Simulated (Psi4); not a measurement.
# Li2 (lithium dimer) at TPSSh/aug-cc-pVTZ

What is the vertical ionisation energy of Li2 (lithium dimer) at TPSSh/aug-cc-pVTZ? 

Program for the calculation: Psi4 1.11.

2 further runs of the same task are left out: 2 set aside as unsound or not needed.

## Step 1: The system as given

Li2: 2 atoms, total charge 0, spin state singlet. SMILES: `[Li][Li]`. Geometry: the measured bond length.

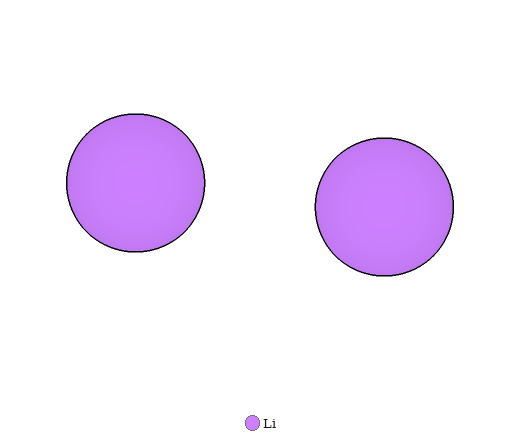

Viewed from a chosen angle; lithium purple.

## Step 2: A single-point energy at TPSSh/aug-cc-pVTZ

Contents of li2.xyz:

```xyz
2
Li2
Li     0.000000     0.000000     0.000000
Li     0.000000     0.000000     2.672900
```

Contents of run_ase.py:

```python
import numpy as np
from ase.calculators.psi4 import Psi4
from ase.io import read

mol = read('li2.xyz')
calc = Psi4(atoms=mol, method='tpssh', basis='aug-cc-pVTZ', memory='1600MB', num_threads=1, charge=0, multiplicity=1, label='li2')
calc.psi4.set_options({'puream': True, 'e_convergence': 1e-09, 'd_convergence': 1e-08, 'scf_type': 'pk', 'dft_radial_points': 99, 'dft_spherical_points': 590})
mol.calc = calc

print(f'energy: {mol.get_potential_energy():.6f} eV')
```

The run is started by

```bash
$ python run_ase.py
```

li2.dat:

```text
[...]
  Running in c1 symmetry.
[...]
  Nuclear repulsion =    1.781808109555165
[...]
  Multiplicity = 1
[...]
  Nalpha       = 3
  Nbeta        = 3
[...]
    Number of basis functions: 92
[...]
   @RKS iter   1:   -14.98360567527874   -1.51429e-01   1.20095e-03 ADIIS/DIIS
[...]
   @RKS iter   8:   -15.01177114564154   -2.51461e-11   1.27377e-09 DIIS
[...]
    Orbital Energies [Eh]
    ---------------------
    Doubly Occupied:
       1A     -1.965058     2A     -1.964613     3A     -0.128558
    Virtual:
       4A     -0.055604     5A     -0.037049     6A     -0.037049
       7A     -0.021282     8A      0.008231     9A      0.008231
      10A      0.008993    11A      0.009409    12A      0.015522
      13A      0.015522    14A      0.019857    15A      0.030605
      16A      0.032917    17A      0.032917    18A      0.060192
      19A      0.060192    20A      0.072418    21A      0.074601
      22A      0.077881    23A      0.077881    24A      0.089116
      25A      0.093711    26A      0.097292    27A      0.097292
[...]
  @RKS Final Energy:   -15.01177114564154
   => Energetics <=
    Nuclear Repulsion Energy =              1.7818081095551650
    One-Electron Energy =                 -23.1594701789756208
    Two-Electron Energy =                   9.7163894867898168
    DFT Exchange-Correlation Energy =      -3.3504985630108997
    Empirical Dispersion Energy =           0.0000000000000000
    VV10 Nonlocal Energy =                  0.0000000000000000
    Total Energy =                        -15.0117711456415392
[...]
 Multipole Moments:
 ------------------------------------------------------------------------------------
     Multipole            Electronic (a.u.)      Nuclear  (a.u.)        Total (a.u.)
 ------------------------------------------------------------------------------------
 L = 1.  Multiply by 2.5417464519 to convert [e a0] to [Debye]
 Dipole X            :         -0.0000000            0.0000000           -0.0000000
 Dipole Y            :          0.0000000            0.0000000            0.0000000
 Dipole Z            :         -0.0000000            0.0000000           -0.0000000
 Magnitude           :                                                    0.0000000
[...]
```

Standard output:

```text
energy: -408.491100 eV
```

It took 31 s on 1 thread of Intel Xeon at 2.50GHz (Skylake/Cascade Lake), shared host; peak memory 0.84 GiB.

## Step 3: The doublet cation: energy and forces at UTPSSh/aug-cc-pVTZ

li2.xyz is that of step 2.

Contents of li2.py:

```python
import psi4

psi4.set_memory(1600000000)
psi4.set_num_threads(1)
psi4.core.set_output_file('psi4.out', False)

with open('li2.xyz') as f:
    atoms = ''.join(f.readlines()[2:])
m = psi4.geometry('1 2\n' + atoms + 'symmetry c1\nno_reorient\nno_com')

psi4.set_options({
    'basis': 'aug-cc-pVTZ',
    'reference': 'uks',
    'puream': True,
    'e_convergence': 1e-09,
    'd_convergence': 1e-08,
    'scf_type': 'pk',
    'dft_radial_points': 99,
    'dft_spherical_points': 590,
    'maxiter': 100,
})

result, w = psi4.gradient("tpssh", return_wfn=True)
psi4.oeprop(w, "WIBERG_LOWDIN_INDICES", "QUADRUPOLE", "MAYER_INDICES", title="TPSSH")
print('gradient / Eh bohr^-1')
print(result.np.round(6))
print(f'energy = {w.energy():.10f} Eh')
for k, v in sorted(psi4.core.scalar_variables().items()):
    print(f'{k:45s} {v:18.10f}')
```

The run is started by

```bash
$ python li2.py
```

psi4.out, shortened:

```text
[...]
  Running in c1 symmetry.
[...]
  Nuclear repulsion =    1.781808109555165
[...]
  Multiplicity = 2
[...]
  Nalpha       = 3
  Nbeta        = 2
[...]
    Number of basis functions: 92
[...]
   @UKS iter   1:   -14.81614439250522    1.60320e-02   4.02165e-04 ADIIS/DIIS
[...]
   @UKS iter   6:   -14.81827774088037   -2.61764e-11   3.93026e-09 DIIS
[...]
   @S^2 Observed:                7.500164435E-01
[...]
  @UKS Final Energy:   -14.81827774088037
   => Energetics <=
    Nuclear Repulsion Energy =              1.7818081095551650
    One-Electron Energy =                 -21.8574594391767718
    Two-Electron Energy =                   8.4976245780403641
    DFT Exchange-Correlation Energy =      -3.2402509892991214
    Empirical Dispersion Energy =           0.0000000000000000
    VV10 Nonlocal Energy =                  0.0000000000000000
    Total Energy =                        -14.8182777408803652
[...]
  -Total Gradient:
     Atom            X                  Y                   Z
    ------   -----------------  -----------------  -----------------
       1       -0.000000000000    -0.000000000000     0.010411238626
       2       -0.000000000000    -0.000000000000    -0.010411238626
[...]
 Multipole Moments:
 ------------------------------------------------------------------------------------
     Multipole            Electronic (a.u.)      Nuclear  (a.u.)        Total (a.u.)
 ------------------------------------------------------------------------------------
 L = 1.  Multiply by 2.5417464519 to convert [e a0] to [Debye]
 Dipole X            :         -0.0000000            0.0000000           -0.0000000
 Dipole Y            :          0.0000000            0.0000000            0.0000000
 Dipole Z            :        -12.6276224           15.1531469            2.5255245
 Magnitude           :                                                    2.5255245
 L = 2.  Multiply by 1.3450342976 to convert [e a0^2] to [Debye ang]
 Quadrupole XX       :         -3.9630171            0.0000000           -3.9630171
 Quadrupole XY       :         -0.0000000            0.0000000           -0.0000000
[...]
```

On the terminal:

```text
gradient / Eh bohr^-1
[[-0.       -0.        0.010411]
 [-0.       -0.       -0.010411]]
energy = -14.8182777409 Eh
CURRENT ENERGY                                    -14.8182777409
CURRENT REFERENCE ENERGY                          -14.8182777409
DD SOLVATION ENERGY                                 0.0000000000
DFT FUNCTIONAL TOTAL ENERGY                       -14.8182777409
DFT TOTAL ENERGY                                  -14.8182777409
DFT VV10 ENERGY                                     0.0000000000
DFT XC ENERGY                                      -3.2402509893
GRID ELECTRONS ALPHA                                3.0000000049
GRID ELECTRONS BETA                                 2.0000000052
GRID ELECTRONS TOTAL                                5.0000000101
NUCLEAR REPULSION ENERGY                            1.7818081096
ONE-ELECTRON ENERGY                               -21.8574594392
PCM POLARIZATION ENERGY                             0.0000000000
PE ENERGY                                           0.0000000000
SCF ITERATION ENERGY                              -14.8182777409
SCF ITERATIONS                                      6.0000000000
SCF TOTAL ENERGY                                  -14.8182777409
TWO-ELECTRON ENERGY                                 8.4976245780
XC GRID RADIAL POINTS                              99.0000000000
XC GRID SPHERICAL POINTS                          590.0000000000
XC GRID TOTAL POINTS                           115310.0000000000
```

Wall time 56 s (1 thread of Intel Xeon at 2.50GHz (Skylake/Cascade Lake), shared host); peak memory 0.8 GiB.

## Step 4: Summary of results

At TPSSh/aug-cc-pVTZ:

| quantity | value |
| --- | --- |
| singlet Li2: total energy | -15.01177 Eh |
| singlet Li2: dipole moment | 0.00 D |
| singlet Li2: HOMO energy | -3.50 eV |
| singlet Li2: LUMO energy | -1.51 eV |
| singlet Li2: HOMO–LUMO gap | 1.99 eV |
| doublet cation: total energy | -14.81828 Eh |
| doublet cation: HOMO energy (highest over α and β) | -9.23 eV |
| doublet cation: LUMO energy (lowest over α and β) | -7.14 eV |
| doublet cation: ⟨S²⟩ | 0.750 |
| doublet cation: largest force on an atom | 0.535 eV/Å |
| vertical ionisation energy (to the doublet cation) | 5.265 eV |

**Reading.** The vertical ionisation energy comes to 5.27 eV (508 kJ/mol). The negative HOMO energy of the first species, 3.50 eV, lies 1.77 eV below that difference.
